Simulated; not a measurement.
# CH2GeN: single-point calculation

System: CH2GeN, multiplicity 2, SMILES N#[C][GeH2].
Method: wB97M-V/def2-SVPD, UKS.

The geometry comes from this level: PBE0-D4/def2-TZVP.

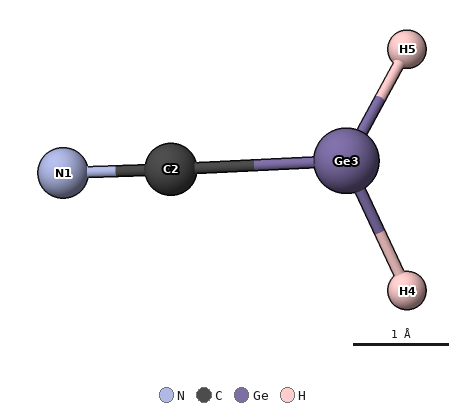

The input geometry (ball-and-stick view, seen at a tilt; atoms are numbered from 1 in the order of the input). Sticks mark near contacts.

**Input file**
```yaml
crystal:
  periodic: [false, false, false]
  atoms:
    - {symbol: "N", position_ang: [1.590700, -1.029300, 1.293200]}
    - {symbol: C, position_ang: [0.838400, -0.535900, 0.570400]}
    - {symbol: Ge, position_ang: [-0.315900, 0.241400, -0.740100]}
    - {symbol: H, position_ang: [-1.658900, -0.498000, -0.695900]}
    - {symbol: H, position_ang: [-0.404300, 1.748400, -0.468900]}
basis:
  gaussian:
    orbitals: def2-SVPD
accuracy: high
output:
  orbitals: {seedname: orbitals}
total_charge: 0
hamiltonian:
  xc: {name: wB97M-V}
magnetization:
  spin_polarized: true
  initial_magnetization: 1
```

Command:
```bash
dft run run.yaml --threads 1 --pin off --max-ram 3480MiB --events-out events.jsonl --progress --plain --runs-dir runs
```

**Output**
```
Functional definition: wB97M-V
  name "wB97M-V"
  parameter omega = 0.3/bohr
  parameter cx = 0.15
  parameter cx01 = 1.007
  parameter cx10 = 0.259
  parameter css00 = 0.443
  parameter css04 = -1.437
  parameter css10 = -4.535
  parameter css20 = -3.390
  parameter css43 = 4.278
  parameter cos00 = 1.000
  parameter cos10 = 1.358
  parameter cos20 = 2.924
  parameter cos21 = -8.812
  parameter cos60 = -1.390
  parameter cos61 = 9.142
  parameter b = 6.0
  parameter c = 0.01
  gx(w, u) = 1 - cx + cx01*u + cx10*w
  gss(w, u) = css00 + css04*u^4 + css10*w + css20*w^2 + css43*w^4*u^3
  gos(w, u) = cos00 + cos10*w + (cos20 + cos21*u)*w^2 + (cos60 + cos61*u)*w^6
  exchange = spin_sum(e_x_unif_sr(omega)*gx(b97_w, b97_u_x)) + cx*exact_x_sr(omega) + exact_x_lr(omega)
  correlation = spin_sum(e_c_pw_mod_same_spin*gss(b97_w, b97_u_same))
      + integral(e_c_pw_mod_opposite_spin*gos(b97_w_opposite, b97_u_opposite)) + vv10(b, c)
1836 factors; integrals over basis functions are off by at most 4.0e-9 eV
395 factors; integrals over basis functions are off by at most 1.9e-9 eV
mean field evaluation 1: about -59058.8495 eV, gradient 2.8e1 eV
mean field evaluation 2: about -59056.9092 eV, gradient 3.7e1 eV
mean field evaluation 4: about -59062.8257 eV, gradient 2.0e0 eV
mean field evaluation 8: about -59062.9231 eV, gradient 1.5e-1 eV
mean field evaluation 16: about -59062.9238 eV, gradient 1.2e-3 eV
mean field -59062.92380255 eV, -2170.5224154561 hartree, gradient 6.3e-8 eV, S^2 0.752885; 0 other end points of the search recorded, 0 dependent functions left out
reference -59062.92380715 eV, -2170.5224156253 hartree; 24, 23 occupied and 70, 71 virtual orbitals, 1836 factors
Total energy: -59062.92380715 eV, -2170.5224156253 hartree
```

**Summary**

```csv
quantity,value
outcome,converged
total energy,−2170.522416 hartree
basis functions,94
⟨S²⟩,0.753
SCF solution under orbital rotations,stable
HOMO (either spin),−9.16 eV
LUMO (either spin),−1.94 eV
hardware,"1 thread of Arm Neoverse V2, 24 GiB of memory available, shared host"
wall time,86 s
peak memory,0.9 GiB
```
